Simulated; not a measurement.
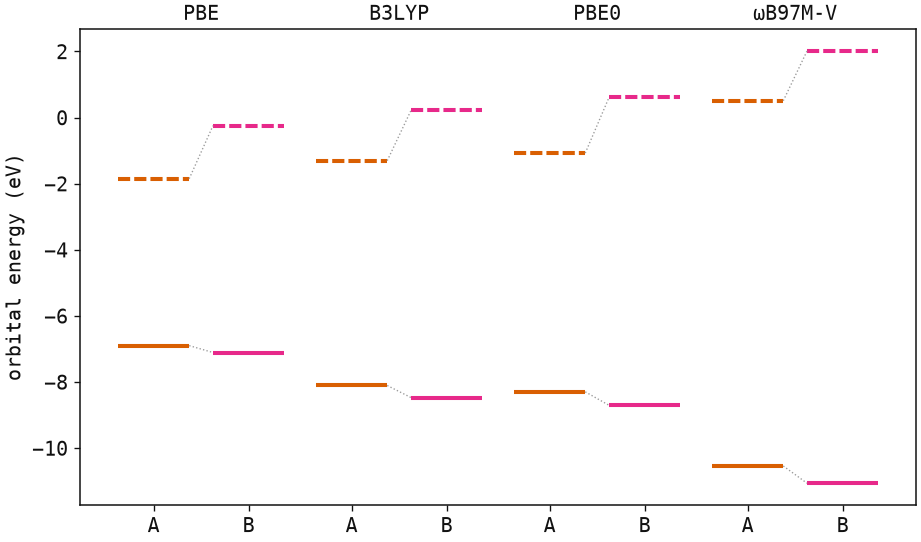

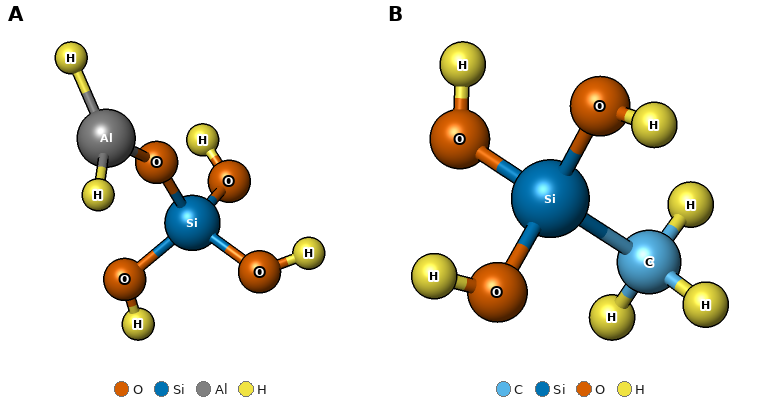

One change: A, AlSiH₅O₄ (SMILES O[Si](O)(O)[O][AlH2]), becomes B, CH₆O₃Si (SMILES C[Si](O)(O)O). AlH₂O (bound through O) on Si is replaced by CH₃. HOMO (solid) and LUMO (dashed) computed in def2-TZVPP at PBE0-D4/def2-TZVP geometries, both minima by their frequencies, gas phase. Empty levels above zero depend strongly on the basis.

**What does the change do to HOMO and LUMO?**

PBE: the HOMO falls by 0.21 eV, the LUMO rises by 1.60 eV, and the separation goes from 5.05 to 6.86 eV. B3LYP: the HOMO falls by 0.37 eV, the LUMO rises by 1.52 eV, and the separation goes from 6.80 to 8.69 eV. PBE0: the HOMO falls by 0.41 eV, the LUMO rises by 1.68 eV, and the separation goes from 7.22 to 9.32 eV. ωB97M-V: the HOMO falls by 0.52 eV, the LUMO rises by 1.51 eV, and the separation goes from 11.05 to 13.08 eV.

**Do the functionals agree on the effect?**

They agree on the direction for both levels; the HOMO shift lies between −0.52 and −0.21 eV and the LUMO shift between 1.51 and 1.68 eV, while the separations themselves differ by up to 6.2 eV between functionals.

Known limits of this run: one conformer of each flexible molecule.
